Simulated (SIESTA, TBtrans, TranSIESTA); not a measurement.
# Green-function transport: 3 layers of Al in Ag(111), on the host's in-plane sites, part 3 of 4

Aim: how much does the transmission of 3 layers of Al in Ag(111), on the host's in-plane sites hang on the level of theory, and what does each level cost? The current runs along the third cell vector; the first and last atoms are layers of the leads.

SIESTA 5.4.2, TranSIESTA 5.4.2 and TBtrans 5.4.2; PBE, numerical atomic orbitals (DZP), PseudoDojo norm-conserving files converted to PSML; other levels are named step by step (the session's first sound run).

So far, conductance (G₀): step 4 (transmission at zero bias, case PBE, DZP) 0.647. Also open channels of the lead: step 4 0.805.

## 5. Self-consistent junction, 0 V, case basis SZ

This step: PBE, numerical atomic orbitals (SZ), PseudoDojo norm-conserving files converted to PSML; open system by non-equilibrium Green functions (TranSIESTA 5.4.2).

Changed here: basis SZ. A smaller basis is cheaper as a rule and a larger one more complete; the conductance shows what that is worth. The electrode was run again at this level first.

Contents of DEV.fdf:

```
SystemLabel DEV
NumberOfAtoms 15
NumberOfSpecies 2
%block ChemicalSpeciesLabel
  1 47 Ag
  2 13 Al
%endblock ChemicalSpeciesLabel
LatticeConstant 1.0 Ang
%block LatticeVectors
  2.934493 0.000000 0.000000
  1.467247 2.541346 0.000000
  0.000000 0.000000 35.383494
%endblock LatticeVectors
AtomicCoordinatesFormat Ang
%block AtomicCoordinatesAndAtomicSpecies
  0.000000 0.000000 1.198002 1
  1.467247 0.847115 3.594005 1
  2.934493 1.694230 5.990009 1
  0.000000 0.000000 8.386013 1
  1.467247 0.847115 10.782016 1
  2.934493 1.694230 13.178020 1
  0.000000 0.000000 15.481263 2
  1.467247 0.847115 17.691747 2
  2.934493 1.694230 19.902230 2
  0.000000 0.000000 22.205474 1
  1.467247 0.847115 24.601478 1
  2.934493 1.694230 26.997481 1
  0.000000 0.000000 29.393485 1
  1.467247 0.847115 31.789488 1
  2.934493 1.694230 34.185492 1
%endblock AtomicCoordinatesAndAtomicSpecies
XC.Functional GGA
XC.Authors PBE
PAO.BasisSize SZ
PAO.EnergyShift 0.01 Ry
PAO.SplitNorm 0.15
Mesh.Cutoff 300 Ry
ElectronicTemperature 300 K
Spin non-polarized
MaxSCFIterations 200
SCF.MustConverge true
SCF.DM.Tolerance 0.002
SCF.H.Tolerance 0.03 eV
TS.SCF.DM.Tolerance 0.0001
TS.SCF.H.Tolerance 2.205e-04 Ry
SCF.Mixer.Method Pulay
SCF.Mixer.Weight 0.05
SCF.Mixer.History 10
WriteMullikenPop 1
%block kgrid.MonkhorstPack
  10 0 0 0.0
  0 10 0 0.0
  0 0 2 0.0
%endblock kgrid.MonkhorstPack
%block TS.Elecs
  Left
  Right
%endblock TS.Elecs
%block TS.Elec.Left
  HS ELEC.TSHS
  DM-init bulk
  chemical-potential Left
  semi-inf-direction -A3
  electrode-position 1
  bulk true
  Eta 0.0001 eV
  Out-of-core true
  tbt.Out-of-core false
%endblock TS.Elec.Left
%block TS.Elec.Right
  HS ELEC.TSHS
  DM-init bulk
  chemical-potential Right
  semi-inf-direction +A3
  electrode-position end -1
  bulk true
  Eta 0.0001 eV
  Out-of-core true
  tbt.Out-of-core false
%endblock TS.Elec.Right
%block TS.ChemPots
  Left
  Right
%endblock TS.ChemPots
%block TS.ChemPot.Left
  mu V/2
  contour.eq
    begin
      C-Left
      T-Left
    end
%endblock TS.ChemPot.Left
%block TS.Contour.C-Left
  part circle
  from -110.0 eV + V/2 to -10 kT + V/2
  points 40
  method g-legendre
%endblock TS.Contour.C-Left
%block TS.Contour.T-Left
  part tail
  from prev to inf
  points 10
  method g-fermi
%endblock TS.Contour.T-Left
%block TS.ChemPot.Right
  mu -V/2
  contour.eq
    begin
      C-Right
      T-Right
    end
%endblock TS.ChemPot.Right
%block TS.Contour.C-Right
  part circle
  from -110.0 eV - V/2 to -10 kT - V/2
  points 40
  method g-legendre
%endblock TS.Contour.C-Right
%block TS.Contour.T-Right
  part tail
  from prev to inf
  points 10
  method g-fermi
%endblock TS.Contour.T-Right
TS.Elecs.Neglect.Principal true
TS.Contours.Eq.Pole 2.5 eV
%block TS.Contours.nEq
  neq
%endblock TS.Contours.nEq
%block TS.Contour.nEq.neq
  part line
  from -|V|/2 - 5 kT to |V|/2 + 5 kT
  delta 0.02 eV
  method mid-rule
%endblock TS.Contour.nEq.neq
Diag.ParallelOverK true
SaveElectrostaticPotential true
DM.UseSaveDM true
SolutionMethod transiesta
TS.Voltage 0 eV
TS.SCF.dQ.Converge false
TS.Contours.nEq.Eta 0.005 eV
```

Started as:

```console
$ OMP_NUM_THREADS=1 mpirun -n 4 siesta DEV.fdf > sz.scf0.out
```

What it wrote:

```text
[...]
initatomlists: Number of atoms, orbitals, and projectors:     15   132   270
siesta: k-grid: Number of k-points = 116
ts: Voltage                                         =    0.0000 Volts
Attempting to read DM, EDM from TSDE file... Failed...
Attempting to read DM from file... Failed...
InitMesh: MESH = 30 x 30 x 384 = 345600
[...]
iscf     Eharris(eV)        E_KS(eV)     FreeEng(eV)     dDmax    Ef(eV) dHmax(eV)
[...]
ts-scf:   13   -59315.907808   -59315.909373   -59315.909373  0.001695  0.975727  0.231282
[...]
ts-scf:   15   -59315.908635   -59315.908900   -59315.908900  0.000126  0.975727  0.000088
ts-q:   122.986    56.973     0.019    56.973     0.019 -0.208E-02
ts-scf:   16   -59315.908898   -59315.908900   -59315.908900  0.000001  0.975727  0.000023
[...]
SCF Convergence by DM+H criterion
max |DM_out - DM_in|         :     0.0000007486
max |H_out - H_in|      (eV) :     0.0000225577
     Q(TS) - Q(dev)          :    -0.0020845729
SCF cycle converged after 16 iterations
Total charge                  [Q]  :    236.99792
Excess charge                [dQ]  : -2.08457E-03
siesta:         Total =  -50753.505636
siesta:         Fermi =       0.975727
Job completed
```

Run time: 33 s. Hardware: 4 MPI ranks of Arm Neoverse V1, shared host; peak memory 0.76 GiB.

The open region is not held to a fixed charge; it ends 0.0021 electron under neutrality, which is small. The largest force on an atom between the electrode layers and over 3 Å from them is 1.2 eV/Å, so this geometry lies well off its minimum at this level.

## 6. T(E) at 0 V, case basis SZ

This step: PBE, numerical atomic orbitals (SZ), PseudoDojo norm-conserving files converted to PSML; open system by non-equilibrium Green functions (TBtrans 5.4.2).

Contents of TBT.fdf:

```
TS.Voltage 0 eV
%block TBT.k
  18 0 0 0.0
  0 18 0 0.0
  0 0 1 0.0
%endblock TBT.k
%block TBT.Contour.line
  from -1.02 eV to 1.02 eV
  delta 0.04 eV
  method mid-rule
%endblock TBT.Contour.line
TBT.T.Bulk true
TBT.DOS.Gf true
TBT.T.Eig 0
TBT.Elecs.Eta 0.0001 eV
%include DEV.fdf
```

Started as:

```console
$ OMP_NUM_THREADS=1 mpirun -n 4 tbtrans TBT.fdf > sz.tbt0.out
```

What it wrote:

```text
[set-up: chosen lines alone; mixer, timer, moment and ruler lines and repeats of a warning are left out throughout]
                           *  WELCOME TO TBtrans  *
reinit: Reading from file TBT.fdf
reinit: System Label: DEV
tbt: Number of transport k-points = 164
tbt: Electronic temperature (reference)             =  300.0000 K
tbt: No applied bias
tbt:           >> Electrodes <<
tbt: >> Left
tbt:   Chemical shift                               =    0.000000 eV
tbt:   Electronic temperature                       =  300.000000 K
[...]
tbt:   Electronic temperature                       =  300.000000 K
tbt:   Electrode self-energy imaginary Eta          =  0.1000E-03 eV
ts:              >> TBtrans contour <<
 Left principal cell is perfect!
 Right principal cell is perfect!
Region (9): [A]-device
  [ 4 -- 12 ]
  [ 1 -- 3 ]
  [ 4 -- 6 ]
  [ 13 -- 15 ]
  [ 10 -- 12 ]
Region (4): [TRI] device region
tbt: [memory] sum of electrode and sparse: 1.289 MB
tbt: Estimated file size of DEV.TBT.nc: 4.317 MB
[...]
Currents (ensure entire Fermi function window):
Left -> Right, V [V] / I [A]:  0.00000     V /  0.00000     A
Left -> Right, V [V] / P [W]:  0.00000     V /  0.00000     W
```

Wall time 12 s (4 MPI ranks); peak memory 0.17 GiB.

One spin. Table of transmission by energy, zero at the Fermi level:

| energy (eV) | transmission |
| --- | --- |
| -1.000 | 0.568 |
| -0.800 | 0.610 |
| -0.600 | 0.658 |
| -0.400 | 0.661 |
| -0.200 | 0.686 |
| 0.000 | 0.691 |
| 0.200 | 0.728 |
| 0.400 | 0.759 |
| 0.600 | 0.775 |
| 0.800 | 0.784 |
| 0.960 | 0.802 |
| 1.000 | 0.786 |

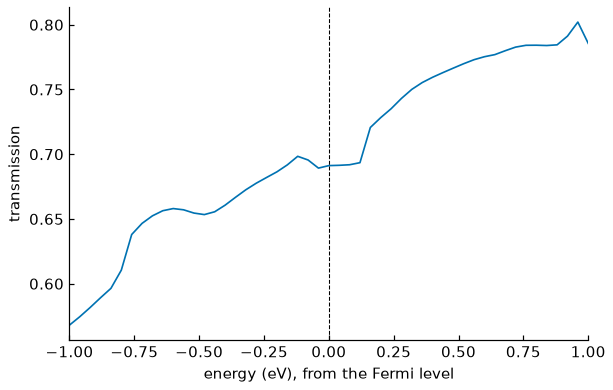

Transmission, plotted against energy.

The conductance is 0.692 G0, 6.9 % over that of the case PBE, DZP. Per area that is a resistance of 0.00139 Ω µm², or 0.184 fΩ m² once the contact resistance of the lead's 0.7970 channels (thermal mean) is taken off.

## 7. Self-consistent junction, 0 V, case periodic cell

This step: PBE, numerical atomic orbitals (DZP), PseudoDojo norm-conserving files converted to PSML; periodic run of the junction (SIESTA 5.4.2).

Changed here: periodic cell. A periodic run needs no contour and no self-energies in its cycle; at zero bias it agrees with the open one where the leads screen well.

DEV.fdf, as its differences from that of step 5:

```diff
@@ -33,3 +33,3 @@
 XC.Authors PBE
-PAO.BasisSize SZ
+PAO.BasisSize DZP
 PAO.EnergyShift 0.01 Ry
@@ -41,6 +41,4 @@
 SCF.MustConverge true
-SCF.DM.Tolerance 0.002
-SCF.H.Tolerance 0.03 eV
-TS.SCF.DM.Tolerance 0.0001
-TS.SCF.H.Tolerance 2.205e-04 Ry
+SCF.DM.Tolerance 0.0001
+SCF.H.Tolerance 0.001 eV
 SCF.Mixer.Method Pulay
@@ -138,5 +136,3 @@
 DM.UseSaveDM true
-SolutionMethod transiesta
-TS.Voltage 0 eV
-TS.SCF.dQ.Converge false
-TS.Contours.nEq.Eta 0.005 eV
+SolutionMethod diagon
+TS.HS.Save true
```

Started as:

```console
$ OMP_NUM_THREADS=1 mpirun -n 4 siesta DEV.fdf > periodic.scf0.out
```

What it wrote:

```text
[...]
initatomlists: Number of atoms, orbitals, and projectors:     15   267   270
siesta: k-grid: Number of k-points = 116
Attempting to read DM from file... Failed...
InitMesh: MESH = 30 x 30 x 384 = 345600
[...]
iscf     Eharris(eV)        E_KS(eV)     FreeEng(eV)     dDmax    Ef(eV) dHmax(eV)
[...]
scf:   21   -50794.771568   -50794.771567   -50794.781172  0.000037 -2.567146  0.005423
   scf:   22   -50794.771569   -50794.771569   -50794.781178  0.000243 -2.567444  0.002224
   scf:   23   -50794.771569   -50794.771569   -50794.781179  0.000168 -2.567313  0.001433
   scf:   24   -50794.771569   -50794.771569   -50794.781179  0.000011 -2.567330  0.000639
[...]
SCF Convergence by DM+H criterion
max |DM_out - DM_in|         :     0.0000114231
max |H_out - H_in|      (eV) :     0.0006386441
SCF cycle converged after 24 iterations
siesta:         Total =  -50794.771569
siesta:         Fermi =      -2.567330
Job completed
```

It took 94 s on 4 MPI ranks; peak memory 0.99 GiB.

Counted from each run's Fermi level, the end layer's on-site energies lie 0.036 eV from those of the bulk electrode, a small step on average.

## 8. T(E) at 0 V, case periodic cell

This step: PBE, numerical atomic orbitals (DZP), PseudoDojo norm-conserving files converted to PSML; Hamiltonian of the periodic cell between leads' self-energies (TBtrans 5.4.2).

TBT.fdf, as its differences from that of step 6:

```diff
@@ -1,2 +1,3 @@
 TS.Voltage 0 eV
+TBT.HS DEV.TSHS
 %block TBT.k
```

Started as:

```console
$ OMP_NUM_THREADS=1 mpirun -n 4 tbtrans TBT.fdf > periodic.tbt0.out
```

What it wrote:

```text
[set-up: chosen lines alone; mixer, timer, moment and ruler lines and repeats of a warning are left out throughout]
                           *  WELCOME TO TBtrans  *
reinit: Reading from file TBT.fdf
reinit: System Label: DEV
tbt: Number of transport k-points = 164
tbt: Electronic temperature (reference)             =  300.0000 K
tbt: No applied bias
tbt:           >> Electrodes <<
tbt: >> Left
tbt:   Chemical shift                               =    0.000000 eV
tbt:   Electronic temperature                       =  300.000000 K
[...]
tbt:   Electronic temperature                       =  300.000000 K
tbt:   Electrode self-energy imaginary Eta          =  0.1000E-03 eV
ts:              >> TBtrans contour <<
 Left principal cell is perfect!
 Right principal cell is perfect!
Region (9): [A]-device
  [ 4 -- 12 ]
  [ 1 -- 3 ]
  [ 4 -- 6 ]
  [ 13 -- 15 ]
  [ 10 -- 12 ]
Region (4): [TRI] device region
tbt: [memory] sum of electrode and sparse: 5.806 MB
tbt: Estimated file size of DEV.TBT.nc: 8.625 MB
[...]
Currents (ensure entire Fermi function window):
Left -> Right, V [V] / I [A]:  0.00000     V /  0.00000     A
Left -> Right, V [V] / P [W]:  0.00000     V /  0.00000     W
```

The job ended after 55 s (4 MPI ranks; peak memory 0.2 GiB).

One spin. The transmission by energy, zero at the Fermi level:

| energy (eV) | transmission |
| --- | --- |
| -1.000 | 0.521 |
| -0.880 | 0.529 |
| -0.760 | 0.535 |
| -0.640 | 0.539 |
| -0.520 | 0.556 |
| -0.400 | 0.589 |
| -0.280 | 0.606 |
| -0.160 | 0.619 |
| -0.040 | 0.636 |
| 0.000 | 0.645 |
| 0.040 | 0.651 |
| 0.160 | 0.661 |
| 0.280 | 0.669 |
| 0.400 | 0.677 |
| 0.520 | 0.689 |
| 0.640 | 0.706 |
| 0.760 | 0.737 |
| 0.800 | 0.742 |
| 0.880 | 0.720 |
| 1.000 | 0.673 |

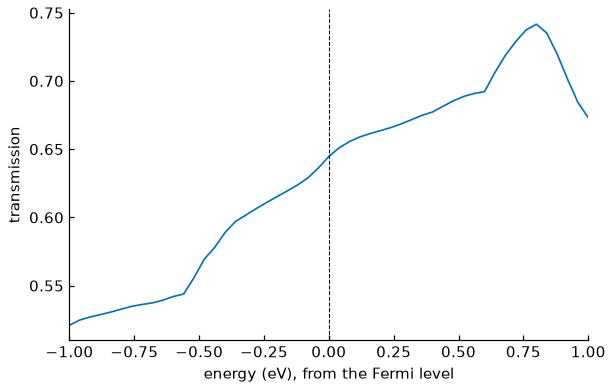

Transmission against energy.

The conductance is 0.644 G0, within 0.5 % of that of the case PBE, DZP. Per area that is a resistance of 0.00150 Ω µm², or 0.309 fΩ m² once the contact resistance of the lead's 0.8113 channels (thermal mean) is taken off.

## 9. The junction at zero bias, case basis TZP, energy shift 0.002 Ry

This step: PBE, numerical atomic orbitals (TZP), PseudoDojo norm-conserving files converted to PSML; open system by non-equilibrium Green functions (TranSIESTA 5.4.2).

Changed here: basis TZP, energy shift 0.002 Ry. A smaller basis is cheaper as a rule and a larger one more complete; the conductance shows what that is worth. The electrode was run again at this level first.

DEV.fdf, as its differences from that of step 7:

```diff
@@ -33,4 +33,4 @@
 XC.Authors PBE
-PAO.BasisSize DZP
-PAO.EnergyShift 0.01 Ry
+PAO.BasisSize TZP
+PAO.EnergyShift 0.002 Ry
 PAO.SplitNorm 0.15
@@ -41,4 +41,6 @@
 SCF.MustConverge true
-SCF.DM.Tolerance 0.0001
-SCF.H.Tolerance 0.001 eV
+SCF.DM.Tolerance 0.002
+SCF.H.Tolerance 0.03 eV
+TS.SCF.DM.Tolerance 0.0001
+TS.SCF.H.Tolerance 2.205e-04 Ry
 SCF.Mixer.Method Pulay
@@ -64,3 +66,3 @@
   Eta 0.0001 eV
-  Out-of-core true
+  Out-of-core false
   tbt.Out-of-core false
@@ -75,3 +77,3 @@
   Eta 0.0001 eV
-  Out-of-core true
+  Out-of-core false
   tbt.Out-of-core false
@@ -92,3 +94,3 @@
   part circle
-  from -110.0 eV + V/2 to -10 kT + V/2
+  from -120.0 eV + V/2 to -10 kT + V/2
   points 40
@@ -112,3 +114,3 @@
   part circle
-  from -110.0 eV - V/2 to -10 kT - V/2
+  from -120.0 eV - V/2 to -10 kT - V/2
   points 40
@@ -136,3 +138,5 @@
 DM.UseSaveDM true
-SolutionMethod diagon
-TS.HS.Save true
+SolutionMethod transiesta
+TS.Voltage 0 eV
+TS.SCF.dQ.Converge false
+TS.Contours.nEq.Eta 0.005 eV
```

Started as:

```console
$ OMP_NUM_THREADS=1 mpirun -n 4 siesta DEV.fdf > long.scf0.out
```

What it wrote:

```text
[...]
initatomlists: Number of atoms, orbitals, and projectors:     15   351   270
siesta: k-grid: Number of k-points = 116
ts: Voltage                                         =    0.0000 Volts
Attempting to read DM, EDM from TSDE file... Failed...
Attempting to read DM from file... Failed...
InitMesh: MESH = 30 x 30 x 384 = 345600
[...]
iscf     Eharris(eV)        E_KS(eV)     FreeEng(eV)     dDmax    Ef(eV) dHmax(eV)
[...]
ts-scf:   26   -59129.469126   -59129.419138   -59129.419138  0.000778 -4.216713  0.048492
[...]
ts-scf:   28   -59129.380561   -59129.389587   -59129.389587  0.000124 -4.216713  0.000965
ts-q:   122.480    56.486     0.515    56.486     0.515 -0.477E-02
ts-scf:   29   -59129.386475   -59129.388039   -59129.388039  0.000038 -4.216713  0.001068
[...]
SCF Convergence by DM+H criterion
max |DM_out - DM_in|         :     0.0000376570
max |H_out - H_in|      (eV) :     0.0010681732
     Q(TS) - Q(dev)          :    -0.0047722484
SCF cycle converged after 29 iterations
Total charge                  [Q]  :    236.99523
Excess charge                [dQ]  : -4.77225E-03
siesta:         Total =  -50805.198231
siesta:         Fermi =      -4.216713
Job completed
```

The job ended after 17 min (4 MPI ranks; peak memory 1.4 GiB).

The open region is not held to a fixed charge; it ends 0.0048 electron under neutrality, which is small.

## 10. T(E) at 0 V, case basis TZP, energy shift 0.002 Ry

This step: PBE, numerical atomic orbitals (TZP), PseudoDojo norm-conserving files converted to PSML; open system by non-equilibrium Green functions (TBtrans 5.4.2).

TBT.fdf, as its differences from that of step 8:

```diff
@@ -1,3 +1,2 @@
 TS.Voltage 0 eV
-TBT.HS DEV.TSHS
 %block TBT.k
```

Started as:

```console
$ OMP_NUM_THREADS=1 mpirun -n 4 tbtrans TBT.fdf > long.tbt0.out
```

What it wrote:

```text
[set-up: chosen lines alone; mixer, timer, moment and ruler lines and repeats of a warning are left out throughout]
                           *  WELCOME TO TBtrans  *
reinit: Reading from file TBT.fdf
reinit: System Label: DEV
tbt: Number of transport k-points = 164
tbt: Electronic temperature (reference)             =  300.0000 K
tbt: No applied bias
tbt:           >> Electrodes <<
tbt: >> Left
tbt:   Chemical shift                               =    0.000000 eV
tbt:   Electronic temperature                       =  300.000000 K
[...]
Overlap          :  S(59,12234)|@R=2 =   0.00
 Right principal cell is extending out with 96 elements:
    Atom 1 connects with atom 3
    Orbital 9 connects with orbital 59
    Hamiltonian value: |H(9,18884)|@R=-2 =  0.587E-10 eV
    Overlap          :  S(9,18884)|@R=-2 =   0.00
Region (9): [A]-device
  [ 4 -- 12 ]
  [ 1 -- 3 ]
  [ 4 -- 7 ]
  [ 13 -- 15 ]
  [ 9 -- 12 ]
Region (3): [TRI] device region
tbt: [memory] sum of electrode and sparse: 12.459 MB
tbt: Estimated file size of DEV.TBT.nc: 11.306 MB
[...]
Currents (ensure entire Fermi function window):
Left -> Right, V [V] / I [A]:  0.00000     V /  0.00000     A
Left -> Right, V [V] / P [W]:  0.00000     V /  0.00000     W
```

Wall time 2.1 min (4 MPI ranks); peak memory 0.21 GiB.

One spin. Table of transmission by energy, zero at the Fermi level:

| energy (eV) | transmission |
| --- | --- |
| -1.000 | 0.522 |
| -0.920 | 0.528 |
| -0.800 | 0.536 |
| -0.720 | 0.539 |
| -0.600 | 0.546 |
| -0.520 | 0.571 |
| -0.400 | 0.596 |
| -0.320 | 0.610 |
| -0.200 | 0.623 |
| -0.120 | 0.633 |
| 0.000 | 0.655 |
| 0.120 | 0.666 |
| 0.200 | 0.671 |
| 0.320 | 0.683 |
| 0.400 | 0.690 |
| 0.480 | 0.696 |
| 0.600 | 0.717 |
| 0.720 | 0.745 |
| 0.760 | 0.750 |
| 0.800 | 0.747 |
| 0.880 | 0.717 |
| 1.000 | 0.689 |

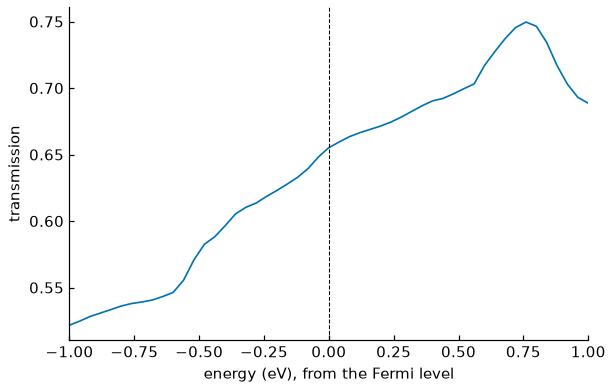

Transmission against energy.

The conductance is 0.654 G0, 1.1 % over that of the case PBE, DZP. By hand: Mott's formula S = −(π²k²T/3e) d ln T/dE has the factor 7.33 µV/K × eV at 300 K; T(−0.05 eV) = 0.6460 and T(+0.05 eV) = 0.6605 give a slope of 0.221 per eV and S ≈ -1.62 µV/K, against -1.60 from the full integral. Per area that is a resistance of 0.00147 Ω µm², or 0.295 fΩ m² once the contact resistance of the lead's 0.8179 channels (thermal mean) is taken off.

## 11. Self-consistent junction, 0 V, case basis DZ

This step: PBE, numerical atomic orbitals (DZ), PseudoDojo norm-conserving files converted to PSML; open system by non-equilibrium Green functions (TranSIESTA 5.4.2).

Changed here: basis DZ. A smaller basis is cheaper as a rule and a larger one more complete; the conductance shows what that is worth. The electrode was run again at this level first.

DEV.fdf, as its differences from that of step 9:

```diff
@@ -33,4 +33,4 @@
 XC.Authors PBE
-PAO.BasisSize TZP
-PAO.EnergyShift 0.002 Ry
+PAO.BasisSize DZ
+PAO.EnergyShift 0.01 Ry
 PAO.SplitNorm 0.15
@@ -66,3 +66,3 @@
   Eta 0.0001 eV
-  Out-of-core false
+  Out-of-core true
   tbt.Out-of-core false
@@ -77,3 +77,3 @@
   Eta 0.0001 eV
-  Out-of-core false
+  Out-of-core true
   tbt.Out-of-core false
@@ -94,3 +94,3 @@
   part circle
-  from -120.0 eV + V/2 to -10 kT + V/2
+  from -110.0 eV + V/2 to -10 kT + V/2
   points 40
@@ -114,3 +114,3 @@
   part circle
-  from -120.0 eV - V/2 to -10 kT - V/2
+  from -110.0 eV - V/2 to -10 kT - V/2
   points 40
```

Started as:

```console
$ OMP_NUM_THREADS=1 mpirun -n 4 siesta DEV.fdf > dz.scf0.out
```

What it wrote:

```text
[...]
initatomlists: Number of atoms, orbitals, and projectors:     15   216   270
siesta: k-grid: Number of k-points = 116
ts: Voltage                                         =    0.0000 Volts
Attempting to read DM, EDM from TSDE file... Failed...
Attempting to read DM from file... Failed...
InitMesh: MESH = 30 x 30 x 384 = 345600
[...]
iscf     Eharris(eV)        E_KS(eV)     FreeEng(eV)     dDmax    Ef(eV) dHmax(eV)
[...]
ts-scf:   11   -59178.324281   -59178.330589   -59178.330589  0.002106 -2.044681  0.028056
[...]
ts-scf:   13   -59178.332356   -59178.331574   -59178.331574  0.000225 -2.044681  0.001367
ts-q:   123.181    57.204    -0.192    57.204    -0.192  0.153E-02
ts-scf:   14   -59178.331661   -59178.331616   -59178.331616  0.000014 -2.044681  0.000200
[...]
SCF Convergence by DM+H criterion
max |DM_out - DM_in|         :     0.0000143942
max |H_out - H_in|      (eV) :     0.0002001518
     Q(TS) - Q(dev)          :     0.0015343504
SCF cycle converged after 14 iterations
Total charge                  [Q]  :    237.00153
Excess charge                [dQ]  :  1.53435E-03
siesta:         Total =  -50778.569916
siesta:         Fermi =      -2.044681
Job completed
```

The job ended after 83 s (4 MPI ranks; peak memory 0.82 GiB).

The open region is not held to a fixed charge; it ends 0.0015 electron over neutrality, which is small.

[end of part 3 of 4]

[Logs are printed without paths, hosts, clocks, repeated set-up lines and the standing remarks that a program may print on its own settings, such as how far it seeks lower states.]

[Hosts, paths, dates, database ids (printed as entryN), source tags and the programs' standing remarks are cut or masked in the printed files.]

[The hand estimate by Mott's formula is printed only where it lies within 25 % of the full integral.]
